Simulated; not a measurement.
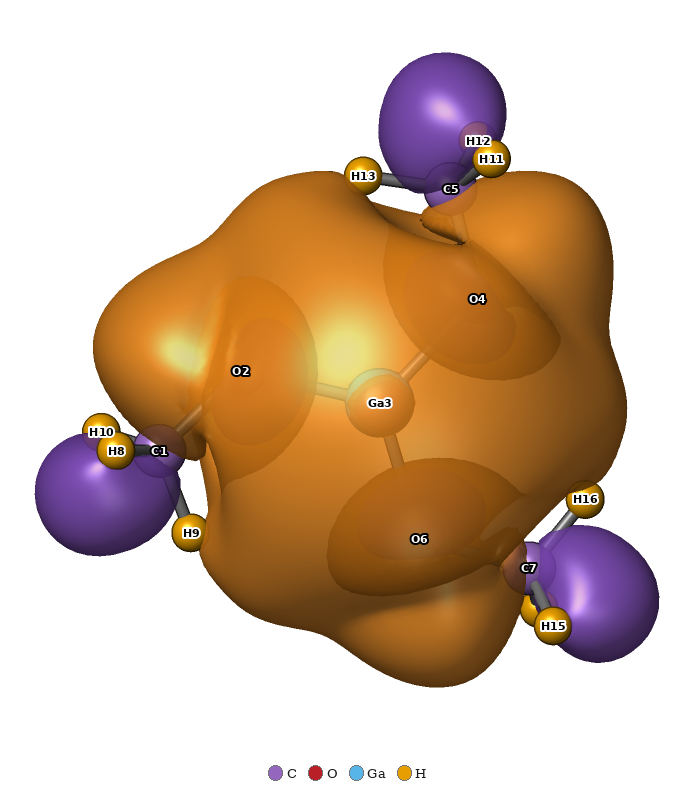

C3H9GaO3 (SMILES C[O][Ga]([O]C)[O]C). The LUMO at ±0.04 Å⁻³ᐟ² (orange and purple are the two phases), seen across its widest extent.

Geometry: PBE0-D4/def2-TZVP.

Computed with an electronic-structure code, RKS PBE0-D4/def2-TZVPP.

```xyz
16

C     1.7022    0.3595    2.1823
O     1.5285   -0.1453    0.8767
Ga   -0.0013   -0.0009    0.0027
O    -0.1508   -0.6575   -1.6318
C     0.9176   -1.3070   -2.2847
O    -1.3813    0.8011    0.7626
C    -2.6241    0.9430    0.1108
H     1.9761   -0.4574    2.8581
H     0.8046    0.8451    2.5812
H     2.5160    1.0922    2.1864
H     0.6243   -2.3313   -2.5379
H     1.1527   -0.7802   -3.2154
H     1.8299   -1.3536   -1.6797
H    -2.8771    2.0055    0.0318
H    -3.4051    0.4498    0.6990
H    -2.6351    0.5143   -0.8975
```

> Describe this orbital and give its energy.

Its weight (Hirshfeld) is mainly on Ga3 (about 50 %), O2 (about 10 %), O4 (about 10 %) and O6 (about 10 %). Its energy is −0.64 eV.

Run time: the PBE0-D4/def2-TZVPP single point behind this (16 atoms in its input) took 7.5 s of wall time on one NVIDIA H100 GPU, with 2 threads of AMD EPYC 7R13. The host and GPU were shared, so the time is rough. The program was a development build.
